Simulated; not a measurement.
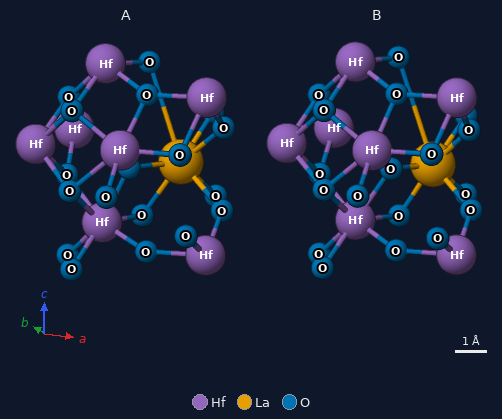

Two geometries of a defect cell of composition Hf31LaO63 (cell charge +2), drawn at one scale. One is the start of a relaxation, the other its converged end. The picture is a ball-and-stick view of the atoms within 4.2 Å of the atom that moves most (axes of the cell of the calculation (origin shifted)), seen slightly off an axis.

The calculation used DFT, PBEsol, PAW, plane waves. (plane-wave cutoff 420 eV; k-point mesh 1 × 1 × 1; mesh shifted by (0.25, 0.25, 0.25); collinear spin; atoms relaxed in a fixed cell; force threshold 0.03 eV/Å; at most 80 steps)

**Which geometry has the lower energy?**

Structure A is the relaxed one. The energy falls by 4.399 eV per cell of the calculation in 6 geometry steps. The largest force component goes from 4.2 to 0.024 eV/Å. An O atom moves most: 0.37 Å roughly along [−3 1 0]. By element the largest moves are O 0.37 Å, Hf 0.28 Å, La 0.12 Å. The lattice vectors keep their values. Some distances before and after: La–O 3.715 → 3.452 Å, La–O 1.986 → 2.200 Å, La–O 2.187 → 2.392 Å, La–O 2.121 → 2.324 Å. Among the angles between lasting bonds that change: Hf–O–La 146.7° → 132.4°, Hf–O–Hf 107.6° → 117.5°, O–La–O 89.0° → 98.7°.

Limits of the set-up: the cell is charged, on a uniform background, and energies carry no finite-size correction.

The PBEsol relaxation behind this (95 atoms in its input) took 15 s (wall time) on one NVIDIA GB200 GPU, with 8 threads of Arm Neoverse V2. Launch command: `dft run in.yaml --threads 8 --pin off --max-ram 118750MiB --runs-dir r --events-out ev --progress --plain --backend cuda --devices 0, --max-vram 170GiB`. The host was shared, so the time is rough. The program was a development build.
